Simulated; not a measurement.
Single-point calculation, with input and output: Li

- system: Li (1 atom in the cell)
- method: DFT r2SCAN, scalar-relativistic, plane waves, PAW, no spin polarisation

It belongs to a series of runs on one base structure; here: states of the whole zone by energy, transport at constant relaxation time. Figures and captions count atoms from 1; the log counts them from 0 in places.

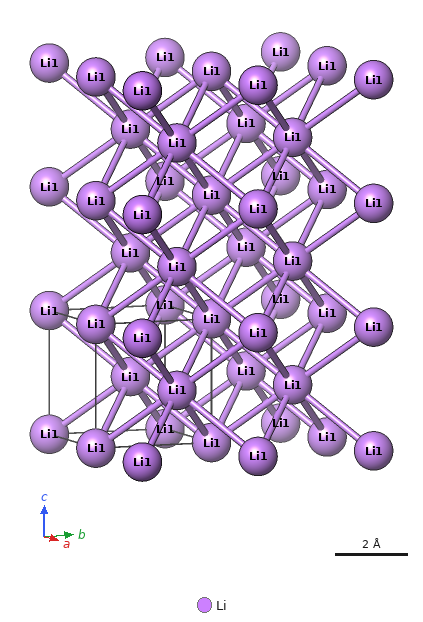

**Figure 1.** The structure as given in the input (ball-and-stick view of the cell 2 times as large as that of the calculation, set on its symmetry axes, repeated 2 × 2 × 3, seen slightly off an axis; atoms are numbered from 1 in the order of the input). An atom can appear more than once, as a periodic image.

### Input
```yaml
crystal:
  lattice:
    - [-1.7450006979, 1.7450006979, 1.7450006979]
    - [1.7450006979, -1.7450006979, 1.7450006979]
    - [1.7450006979, 1.7450006979, -1.7450006979]
  atoms:
    - { symbol: Li, position: [0.0, 0.0, 0.0] }
basis:
  ecutwfc: 500
  ecutrho_ratio: 4
kpoints:
  mp_grid: { grid: [14, 14, 14] }
hamiltonian:
  xc: r2scan
scf:
  occupations: { method: gaussian, width: 0.05 }
output:
  forces: true
  stress: true
  eigenvalues: true
  states_by_energy: { minimum_broadening: 0.025 }
```

Hardware: 4 threads of Intel Xeon (Sapphire Rapids), 64 GiB of memory available, shared host.

Launch command:
```bash
dft run input.yaml --threads 4 --pin off --max-ram 9216MiB --backend cpu --events-out ev --progress --plain --runs-dir out
```

### The program's output
```
Engine: dft, x86_64-unknown-linux-gnu
Pseudopotentials: kind: paw
Pseudopotential: Li, paw, valence charge 3, recommended cutoff 500 eV (meta_gga), Li.paw
Functional definition: r2SCAN
  parameter k0 = 0.174
  parameter k1 = 0.065
  parameter a1 = 4.9479
  exchange = r2scan_x(k0 = k0, k1 = k1, a1 = a1)
  correlation = r2scan_c
Crystal: 1 atoms, lattice volume = 21.254 Å³
Basis set: ecut = 500 eV, 555 PW (Γ), exchange–correlation on 96×96×96 points (64 copies of the dense FFT grid, shifted against one another)
Bands: 6, of which v1, the nominal top of the filled ones, is band 2 counted from 1 (1 counted from 0)
Symmetry: 48 space group operations
Space group: Im-3m (ITA 229), of the structure as read, at distance tolerance 2.8e-5 Å
k-points: 104 of 2744
Non-local potential: Li, projectors of the file, l = 0: 3, l = 1: 2, l = 2: 1
PAW form: soft (Blöchl's): semilocal exchange-correlation on the pseudo side does not see the compensation charge
PAW one-centre angular grid: Li, 302 points (default); XC on 327 of its mesh's 2665 points in the sphere
Initial density: superposition of atomic densities (neutral atoms: chi_scale 0, normalization atom), corrected by the library's trained network
Initial wavefunctions: pseudopotential atomic-orbital guess
Functional: x = r2scan, c = r2scan; τ floored in thin density (d = 2e-4 eV/Å³)
SCF iter   1: F=—  HF=-205.132221 eV  |F-HF|=—  |Δ(HF+E_count)|=         —  Δρ=2.23e-3  dr2=3.06e-4  dr2_τ=3.02e-4  ethr=1.77e-3  ⟨swp⟩=5.4  Hψ=5285  notcnv=0
preconditioner: auto → none  [metal: Δε(μ)=0.030 eV  Ē_g=11.212 eV  σ=0.050 eV  W_gap=0.32  n_scr=0 (ndim 8)  ℏωp=8.1 eV  f_vac=0.000  D(μ)=0.95/eV (n_scr^D=12)]
SCF iter   2: F=—  HF=-205.132093 eV  |F-HF|=—  |Δ(HF+E_count)|=   1.28e-4  Δρ=1.04e-3  dr2=7.70e-5  dr2_τ=6.76e-6  ethr=1.02e-5  ⟨swp⟩=2.0  Hψ=2032  notcnv=0  defer=48
SCF iter   3: F=—  HF=-205.132101 eV  |F-HF|=—  |Δ(HF+E_count)|=   7.36e-6  Δρ=5.26e-5  dr2=3.16e-7  dr2_τ=1.54e-7  ethr=2.57e-6  ⟨swp⟩=2.0  Hψ=761  notcnv=0  defer=48
iter 4 did not close the SCF: its close was put off for the readings that it lacked (scf_convergence_deferred on its scf_iter line)
SCF iter   4: F=-205.132104 eV  HF=-205.132104 eV  |F-HF|=1.11e-10  |Δ(HF+E_count)|=   2.75e-6  Δρ=1.21e-5  dr2=7.93e-9  dr2_τ=1.59e-9  ethr=1.05e-8  ⟨swp⟩=2.0  Hψ=733  notcnv=0  defer=48
iter 5 did not close the SCF: its close was put off for the readings that it lacked (scf_convergence_deferred on its scf_iter line)
SCF iter   5: F=-205.132104 eV  HF=-205.132104 eV  |F-HF|=1.52e-9  |Δ(HF+E_count)|=   3.30e-9  Δρ=1.58e-6  dr2=1.59e-10  dr2_τ=2.06e-11  ethr=2.64e-10  ⟨swp⟩=2.0  Hψ=734  notcnv=0  defer=48
SCF iter   6: F=-205.132104 eV  HF=-205.132104 eV  |F-HF|=9.32e-12  |Δ(HF+E_count)|=   1.35e-9  Δρ=2.85e-7  dr2=5.46e-12  dr2_τ=2.82e-13  ethr=5.30e-12  ⟨swp⟩=2.7  Hψ=2250  notcnv=0
SCF 1 converged in 6 iterations: F = -205.132104 eV  dr2 = 5.46e-12
  greatest PAW one-centre occupation: 0.999 electrons in one spin orbital (limit 2), on the Li atom at site 0 (counted from 0), in its partial waves of l = 0
```

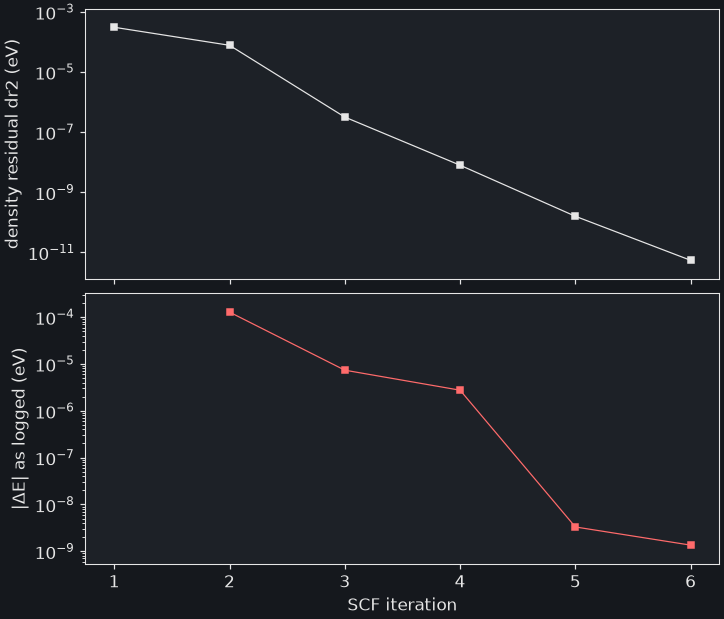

**Figure 2.** Convergence of the self-consistent field: density residual dr2 and size of the energy change against the SCF iteration. The residual falls at every step.

```
NSCF: frozen V_eff on 8 k-points
SCF converged after 6 iterations
Free energy (F): -205.132104 eV
Harris-Foulkes:  -205.132104 eV  (|F-HF|=9.32e-12)
Internal energy: -205.130919 eV  (E = F + TS)
E sigma→0 (E₀):  -205.131511 eV
Entropy (-TS):   -0.001184 eV (-1.184 meV/atom)
Fermi energy:    0.904247 eV
--- Per-component energies (eV) ---
  E_band       = -95.050027
  E_kinetic    = 21.084493
  E_local      = -133.695214  (includes V_loc(G=0)·N_el)
  E_nonlocal   = -33.332047
  E_hartree    = 39.766086
  E_xc         = -9.569248
  E_vxc        = -13.635547  (∫ρ·V_xc dr)
  E_paw        = -21.815720  (= ΣΔE_a)
  E_vpaw       = -15.831499  (= ΣTr[D̂ρ^β])
  E_aug_tail   = -0.000092  (compensation charges beyond the density's cutoff)
  E_vtau       = 0.827683  (kinetic-family band-sum trace: ∫τ·v_τ [+ j·A + Jᵃ·Aᵃ] dr)
  E_ewald      = -67.569177
  E_smearing   = -0.001184  (= −TS)
  E_closure    = 0.000000  (closes the sum)
  Σ components = -205.132104   (vs F -205.132104, Δ=0.00e0)
--- Forces (eV/Å), atoms counted from 1 ---
  atom   1  Li     0.00000000     0.00000000    -0.00000000
  max |Σ_I F_I| component: 1.73e-33 eV/Å
--- Stress (GPa, compression-positive) ---
       -0.129446       0.000000      -0.000000
       -0.000000      -0.129446      -0.000000
        0.000000      -0.000000      -0.129446
  P = ⅓ Tr σ = -0.1294 GPa (-1.294 kbar)
--- Band table (eV; the first three rows and the last of 104) ---
  k-point 0: bands = ["-47.2529", "-2.9381", "16.6255", "16.6255", "16.6255", "20.9378"]
  k-point 1: bands = ["-47.2521", "-2.8332", "15.8403", "16.0708", "16.4274", "19.6760"]
  k-point 2: bands = ["-47.2497", "-2.5183", "13.7475", "15.0199", "15.8842", "18.3522"]
  k-point 103: bands = ["-47.2244", "6.8444", "6.8444", "6.8444", "8.9215", "8.9215"]
```

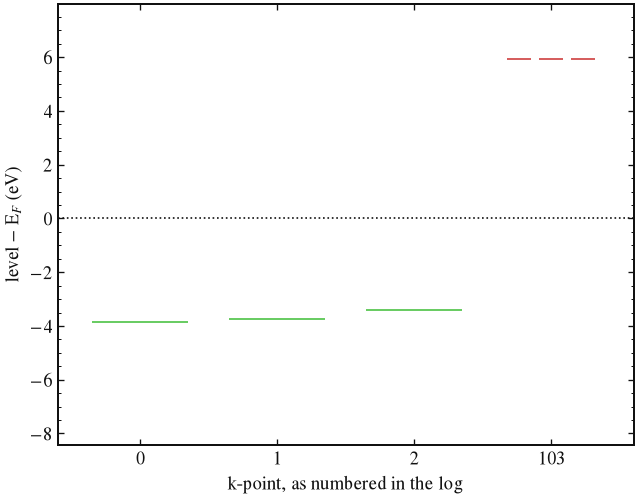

**Figure 3.** Kohn–Sham levels near the Fermi level (dotted) at the few k-points that the log prints; levels within 0.02 eV of each other stand side by side. The system is metallic on the full mesh.

### Summary

| quantity | value |
| --- | --- |
| outcome | converged |
| space group (tolerance 0.01 Å) | Im-3m (229) |
| electrons treated | 3 |
| free energy | −205.1321 eV |
| Fermi energy | 0.904 eV |
| gap on the k-point mesh | none (metallic) |
| pressure | −0.13 GPa |
| largest force (length of the vector) | under 0.001 eV/Å |
| wall time | 7.7 s (CPU time 29 s) |
| peak memory | 0.58 GiB |
